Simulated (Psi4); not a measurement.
## H$_{2}$Se$_{2}$O$_{2}$: interaction calculation (part 1 of 3)

H$_{2}$Se$_{2}$O$_{2}$, computed with MP2/def2-SVPD, RHF (Psi4 1.11).

The geometry comes from this level: GFN2-xTB.

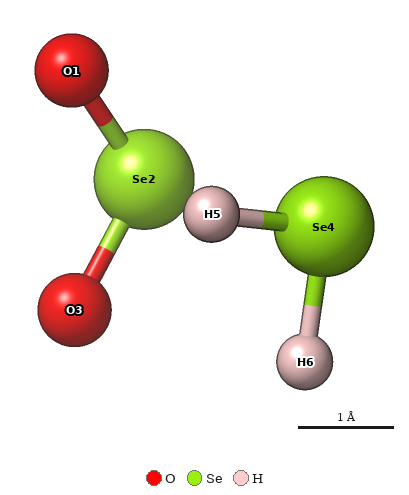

The structure (ball-and-stick view, seen at a tilt; atoms are numbered from 1 in the order of the input).

Results in brief

```csv
quantity,value
outcome,converged
basis functions,144
hardware,"1 thread of AMD EPYC (Zen 5), 24 GiB of memory available, shared host"
wall time,9.3 s
peak memory,0.4 GiB
```

The input (input.dat)
```
memory 1600 mb

molecule {
  0 1
  O      1.410380    -1.337810    -0.872900
  Se     0.687120    -0.011770    -1.328590
  O      1.273920     1.202360    -0.501340
  --
  0 1
  Se    -1.519130    -0.290350     0.482620
  H     -0.458030    -0.669690     1.385040
  H     -1.394260     1.107260     0.835170
  units angstrom
  symmetry c1
  no_reorient
  no_com
}

set basis def2-SVPD
set freeze_core true

energy("mp2", bsse_type=['cp', 'nocp'])
```

Launch command:
```bash
psi4 -n 1 input.dat output.dat
```

The program's output
```
Psi4 1.11 release

  //>>>>>>>>>>>>>>>>>>>>>>>>>>>>>>>>>>>//
  //   ManyBody Setup: N-Body Levels 2 //
  //<<<<<<<<<<<<<<<<<<<<<<<<<<<<<<<<<<<//

    Model chemistry "(auto)" (§A):          5
        Number of 1-body computations:      4 (nocp: 2, cp: 2, vmfc_compute: 0)
        Number of 2-body computations:      1 (nocp: 1, cp: 1, vmfc_compute: 0)

    -----------------------------------------------------------------------
                               Psi4 1.11 release

    h
    h
    h

    -----------------------------------------------------------------------

    Memory:     1.5 GiB
    Threads:    1
                ecpint, einsums, f̶o̶r̶t̶e̶, gauxc, gcp, g̶d̶m̶a̶, geometric, g̶p̶u̶_̶d̶f̶c̶c̶,
                i̶n̶t̶e̶g̶r̶a̶t̶o̶r̶x̶x̶, i̶p̶i̶, libefp, m̶d̶i̶, m̶p̶2̶d̶, m̶r̶c̶c̶, ooo,
                o̶p̶e̶n̶f̶e̶r̶m̶i̶o̶n̶p̶s̶i̶4̶, pcmsolver, p̶s̶i̶4̶f̶o̶c̶k̶c̶i̶, p̶s̶i̶x̶a̶s̶,
                p̶y̶e̶i̶n̶s̶u̶m̶s̶, r̶e̶s̶p̶, s̶i̶m̶i̶n̶t̶, s̶n̶s̶m̶p̶2̶,
                v̶2̶r̶d̶m̶_̶c̶a̶s̶s̶c̶f̶

    SCF Algorithm Type (re)set to DF.

   => Loading Basis Set <=

    Name: DEF2-SVPD
    Role: ORBITAL
    Keyword: BASIS

         ---------------------------------------------------------
                                   SCF
                              RHF Reference
                        1 Threads,   1525 MiB Core
         ---------------------------------------------------------

  ==> Geometry <==

    Molecular point group: c1
    Full point group: C1

    Geometry (in Bohr), charge = 0, multiplicity = 1:

       Center              X                  Y                   Z               Mass
    ------------   -----------------  -----------------  -----------------  -----------------
         O            2.665231932823    -2.528094507899    -1.649541934912    15.994914619570
         SE           1.298468615325    -0.022242076497    -2.510671233022    79.916521800000
         O            2.407359905743     2.272131104206    -0.947395295737    15.994914619570

  Running in c1 symmetry.

  Rotational constants: A =      0.24096  B =      0.06649  C =      0.05903 [cm^-1]
  Rotational constants: A =   7223.88536  B =   1993.33571  C =   1769.63103 [MHz]
  Nuclear repulsion =  195.387853673071106

  Charge       = 0
  Multiplicity = 1
  Electrons    = 50
  Nalpha       = 25
  Nbeta        = 25

  ==> Algorithm <==

  SCF Algorithm Type is DF.
  DIIS enabled.
  MOM disabled.
  Fractional occupation disabled.
  Guess Type is SAD.
  Energy threshold   = 1.00e-08
  Density threshold  = 1.00e-08
  Integral threshold = 1.00e-12

  ==> Primary Basis <==

  Basis Set: DEF2-SVPD
    Blend: DEF2-SVPD
    Number of shells: 33
    Number of basis functions: 87
    Number of Cartesian functions: 95
    Spherical Harmonics?: true
    Max angular momentum: 2

   => Loading Basis Set <=

    Name: (DEF2-SVPD AUX)
    Role: JKFIT
    Keyword: DF_BASIS_SCF

  ==> Integral Setup <==

  DFHelper Memory: AOs need 0.027 GiB; user supplied 1.118 GiB.
  SCF_SUBTYPE=INCORE selected. In-core MEM_DF algorithm will be used.
  Using in-core AOs.

  ==> MemDFJK: Density-Fitted J/K Matrices <==

    J tasked:                   Yes
    K tasked:                   Yes
    wK tasked:                   No
    Memory [MiB]:              1144
    Algorithm:                 Core
    Schwarz Cutoff:           1E-12
    Mask sparsity (%):       0.2907
    Fitting Condition:        1E-10

   => Auxiliary Basis Set <=

  Basis Set: (DEF2-SVPD AUX)
    Blend: DEF2-UNIVERSAL-JKFIT
    Number of shells: 110
    Number of basis functions: 420
    Number of Cartesian functions: 557
    Spherical Harmonics?: true
    Max angular momentum: 5

  Minimum eigenvalue in the overlap matrix is 2.3630284714E-03.
  Reciprocal condition number of the overlap matrix is 4.2346839035E-04.
    Using symmetric orthogonalization.

  ==> Pre-Iterations <==

  SCF Guess: Superposition of Atomic Densities via on-the-fly atomic UHF (no occupation information).

   -------------------------
    Irrep   Nso     Nmo
   -------------------------
     A         87      87
   -------------------------
    Total      87      87
   -------------------------

  ==> Iterations <==

                           Total Energy        Delta E     RMS |[F,P]|

   @DF-RHF iter SAD: -2545.88580350131724   -2.54589e+03   0.00000e+00
   @DF-RHF iter   1: -2548.71350819882400   -2.82770e+00   1.65928e-02 ADIIS/DIIS
   @DF-RHF iter   2: -2548.97728424250317   -2.63776e-01   7.87029e-03 ADIIS/DIIS
   @DF-RHF iter   3: -2549.03819959472685   -6.09154e-02   4.17088e-04 ADIIS/DIIS
   @DF-RHF iter   4: -2549.03887334452565   -6.73750e-04   8.63930e-05 DIIS
   @DF-RHF iter   5: -2549.03891472916666   -4.13846e-05   4.37203e-05 DIIS
   @DF-RHF iter   6: -2549.03892154060077   -6.81143e-06   1.54509e-05 DIIS
   @DF-RHF iter   7: -2549.03892287498184   -1.33438e-06   5.35893e-06 DIIS
   @DF-RHF iter   8: -2549.03892304244255   -1.67461e-07   2.49090e-06 DIIS
   @DF-RHF iter   9: -2549.03892308777176   -4.53292e-08   5.66831e-07 DIIS
   @DF-RHF iter  10: -2549.03892309104185   -3.27009e-09   1.06768e-07 DIIS
   @DF-RHF iter  11: -2549.03892309119601   -1.54159e-10   3.45281e-08 DIIS
   @DF-RHF iter  12: -2549.03892309123194   -3.59250e-11   1.01024e-08 DIIS
   @DF-RHF iter  13: -2549.03892309122739    4.54747e-12   2.32230e-09 DIIS
  Energy and wave function converged.

  ==> Post-Iterations <==

    Orbital Energies [Eh]
    ---------------------

    Doubly Occupied:

       1A   -460.976825     2A    -60.797197     3A    -54.414852
       4A    -54.412939     5A    -54.412549     6A    -20.608644
       7A    -20.608110     8A     -9.083682     9A     -6.820284
      10A     -6.817377    11A     -6.813293    12A     -2.812491
      13A     -2.810608    14A     -2.807241    15A     -2.804239
      16A     -2.801149    17A     -1.414839    18A     -1.317544
      19A     -0.854844    20A     -0.647464    21A     -0.645238
      22A     -0.610592    23A     -0.513787    24A     -0.488168
      25A     -0.483884

    Virtual:

      26A     -0.035286    27A      0.055717    28A      0.062939
      29A      0.076082    30A      0.078812    31A      0.159310
      32A      0.163649    33A      0.205149    34A      0.215038
      35A      0.222185    36A      0.234444    37A      0.247403
      38A      0.263764    39A      0.290761    40A      0.290895
      41A      0.317126    42A      0.359801    43A      0.380072
      44A      0.401108    45A      0.402371    46A      0.561716
      47A      0.595310    48A      0.619101    49A      0.664810
      50A      0.672365    51A      0.690253    52A      0.702869
      53A      0.706728    54A      0.706859    55A      0.736997
      56A      0.776787    57A      0.864100    58A      0.920159
      59A      0.940195    60A      0.976973    61A      1.060761
      62A      1.066402    63A      1.076450    64A      1.257372
      65A      1.487494    66A      1.534178    67A      1.544370
      68A      1.575561    69A      1.650809    70A      1.654829
      71A      1.942383    72A      2.027193    73A      3.136999
      74A      3.140310    75A      3.146686    76A      3.164857
      77A      3.167573    78A      3.168614    79A      3.187925
      80A      3.247821    81A      3.278816    82A      3.341082
      83A      3.542652    84A      3.588411    85A      3.661812
      86A      3.865753    87A      3.996719

    Final Occupation by Irrep:
              A
    DOCC [    25 ]
    NA   [    25 ]
    NB   [    25 ]

  @DF-RHF Final Energy: -2549.03892309122739

   => Energetics <=

    Nuclear Repulsion Energy =            195.3878536730711062
    One-Electron Energy =               -3935.2978780132848442
    Two-Electron Energy =                1190.8711012489861787
    Total Energy =                      -2549.0389230912273888

Computation Completed

Properties will be evaluated at   0.000000,   0.000000,   0.000000 [a0]

Properties computed using the SCF density matrix

 Multipole Moments:

 ------------------------------------------------------------------------------------
     Multipole            Electronic (a.u.)      Nuclear  (a.u.)        Total (a.u.)
 ------------------------------------------------------------------------------------

 L = 1.  Multiply by 2.5417464519 to convert [e a0] to [Debye]
 Dipole X            :        -85.7640696           84.7286676           -1.0354019
 Dipole Y            :          2.8862515           -2.8039378            0.0823136
 Dipole Z            :        105.1231265         -106.1383198           -1.0151933
 Magnitude           :                                                    1.4523946

 ------------------------------------------------------------------------------------

	total time  =          1 seconds =       0.02 minutes

  //>>>>>>>>>>>>>>>>>>>>>>>>>>>>>>>>>>>//
  //               DFMP2               //
  //<<<<<<<<<<<<<<<<<<<<<<<<<<<<<<<<<<<//

   => Loading Basis Set <=

    Name: (DEF2-SVPD AUX)
    Role: RIFIT
    Keyword: DF_BASIS_MP2

	 --------------------------------------------------------
	                          DF-MP2
	      2nd-Order Density-Fitted Moller-Plesset Theory
	              RMP2 Wavefunction,   1 Threads

	 --------------------------------------------------------

   => Auxiliary Basis Set <=

  Basis Set: (DEF2-SVPD AUX)
    Blend: DEF2-SVPD-RI
    Number of shells: 77
    Number of basis functions: 271
    Number of Cartesian functions: 334
    Spherical Harmonics?: true
    Max angular momentum: 4

	 --------------------------------------------------------
	                 NBF =    87, NAUX =   271
	 --------------------------------------------------------
	   CLASS    FOCC     OCC    AOCC    AVIR     VIR    FVIR
	   PAIRS      11      25      14      62      62       0
	 --------------------------------------------------------

	-----------------------------------------------------------
	 ==================> DF-MP2 Energies <====================
	-----------------------------------------------------------
	 Reference Energy          =   -2549.0389230912273888 [Eh]
	 Singles Energy            =      -0.0000000000000000 [Eh]
	 Same-Spin Energy          =      -0.1989537426833678 [Eh]
	 Opposite-Spin Energy      =      -0.4679232472225864 [Eh]
	 Correlation Energy        =      -0.6668769899059542 [Eh]
	 Total Energy              =   -2549.7058000811334750 [Eh]
	-----------------------------------------------------------
	 ================> DF-SCS-MP2 Energies <==================
	-----------------------------------------------------------
	 SCS Same-Spin Scale       =       0.3333333333333333 [-]
	 SCS Opposite-Spin Scale   =       1.2000000000000000 [-]
	 SCS Same-Spin Energy      =      -0.0663179142277893 [Eh]
	 SCS Opposite-Spin Energy  =      -0.5615078966671037 [Eh]
	 SCS Correlation Energy    =      -0.6278258108948929 [Eh]
	 SCS Total Energy          =   -2549.6667489021224355 [Eh]
	-----------------------------------------------------------

	total time  =          0 seconds =       0.00 minutes

    Psi4 run time: 0:00:00.78

    -----------------------------------------------------------------------
                               Psi4 1.11 release

    h
    h
    h

    -----------------------------------------------------------------------

    Memory:     1.5 GiB
    Threads:    1
                ecpint, einsums, f̶o̶r̶t̶e̶, gauxc, gcp, g̶d̶m̶a̶, geometric, g̶p̶u̶_̶d̶f̶c̶c̶,
                i̶n̶t̶e̶g̶r̶a̶t̶o̶r̶x̶x̶, i̶p̶i̶, libefp, m̶d̶i̶, m̶p̶2̶d̶, m̶r̶c̶c̶, ooo,
                o̶p̶e̶n̶f̶e̶r̶m̶i̶o̶n̶p̶s̶i̶4̶, pcmsolver, p̶s̶i̶4̶f̶o̶c̶k̶c̶i̶, p̶s̶i̶x̶a̶s̶,
                p̶y̶e̶i̶n̶s̶u̶m̶s̶, r̶e̶s̶p̶, s̶i̶m̶i̶n̶t̶, s̶n̶s̶m̶p̶2̶,
                v̶2̶r̶d̶m̶_̶c̶a̶s̶s̶c̶f̶

    SCF Algorithm Type (re)set to DF.

  ==> Geometry <==

    Molecular point group: c1
    Full point group: C1

    Geometry (in Bohr), charge = 0, multiplicity = 1:
```
